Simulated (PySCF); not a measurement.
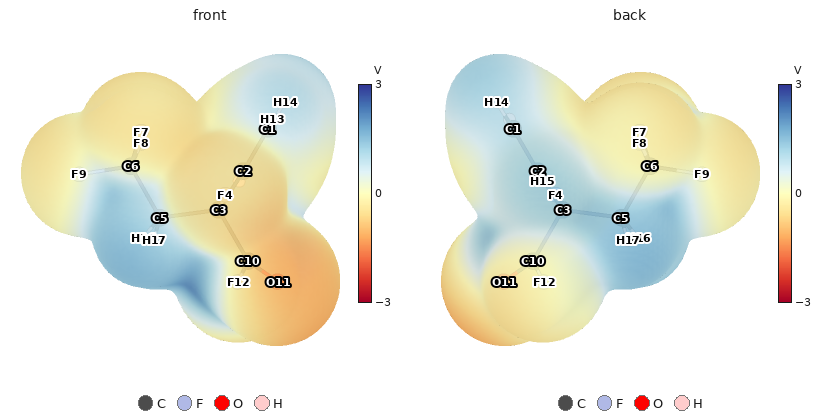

Figure. C₆H₅F₅O. The molecular electrostatic potential painted on the density surface at 0.002 e/bohr³, seen from the front and from behind; the colour scale runs from red (negative) to blue (positive).

Geometry: GFN2-xTB.

Theory: PBE0/pcSseg-1, SCF density, gas phase, non-relativistic in PySCF 2.14.0.

The calculation's input:

```
{"job": {"kind": "nmr", "xc": "PBE0", "basis": "pcSseg-1"}, "charge": 0, "multiplicity": 1}
C      1.681609     1.238457    -0.950914
C      1.034850     0.112738    -0.722119
C      0.367227    -0.207618     0.598260
F      0.530631     0.823957     1.493513
C     -1.138239    -0.497216     0.458729
C     -1.855149     0.533786    -0.402976
F     -1.580825     1.793888    -0.068536
F     -1.560883     0.404471    -1.705165
F     -3.183659     0.383120    -0.301788
C      1.097632    -1.409801     1.181723
O      1.830626    -1.469397     2.094192
F      0.832464    -2.517806     0.431933
H      1.768774     2.004439    -0.199196
H      2.133557     1.433145    -1.906938
H      0.932486    -0.664455    -1.464969
H     -1.596617    -0.474046     1.450842
H     -1.301482    -1.475632     0.003501
```

Command:

```sh
OMP_NUM_THREADS=1 python probes_run.py task.json out
```

### Describe the electrostatic potential map.

The most negative region (about −1.2 V, or −28 kcal/mol for a unit charge) lies over O11, the most positive (about +1.9 V, or +44 kcal/mol for a unit charge) over C5 and C10. O11 is a likely acceptor of a hydrogen bond.

### How polar is the molecule by this calculation?

Its dipole moment is 1.50 D.

Cost: the PBE0/pcSseg-1 NMR shielding run behind this (17 atoms in its input) needed 62 s of wall time on one thread of Arm Neoverse V1, with a peak memory of 1.1 GiB. The host was shared, so the time is rough.
